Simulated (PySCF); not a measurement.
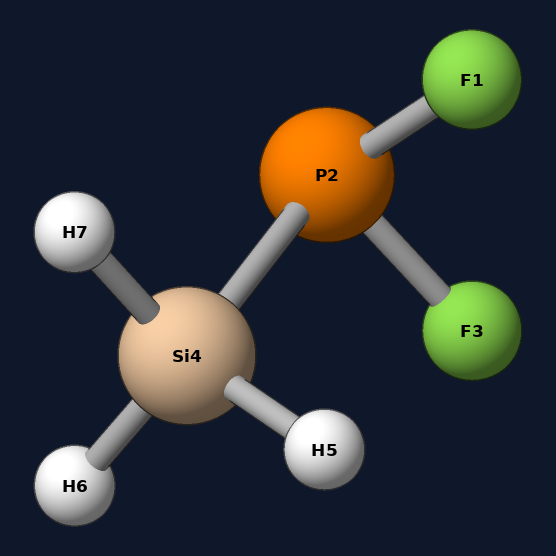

The questions are on isotropic NMR shieldings of the H atoms. The geometry was computed by an optimisation with GFN2-xTB. No frequency run is at hand to confirm it as a minimum. Level of theory: GIAO PBE0/pcSseg-1 NMR shielding, non-relativistic, gas phase (PySCF 2.14.0).

Give the isotropic NMR shieldings of the H atoms atom by atom.

```json
{"atom": "H5", "σ (ppm)": "27.52"}
{"atom": "H6", "σ (ppm)": "27.88"}
{"atom": "H7", "σ (ppm)": "27.87"}
```

The geometry is semi-empirical. Around P, Si such bond lengths and angles can be off by a tenth of an ångström or more and by several degrees, and values that hang on the shape move with them.

Cost: the PBE0/pcSseg-1 NMR shielding run behind this (7 atoms in its input) took 4.5 s of wall time on one thread of Arm Neoverse V2, with a peak memory of 0.42 GiB. The host was shared, so the time is rough.
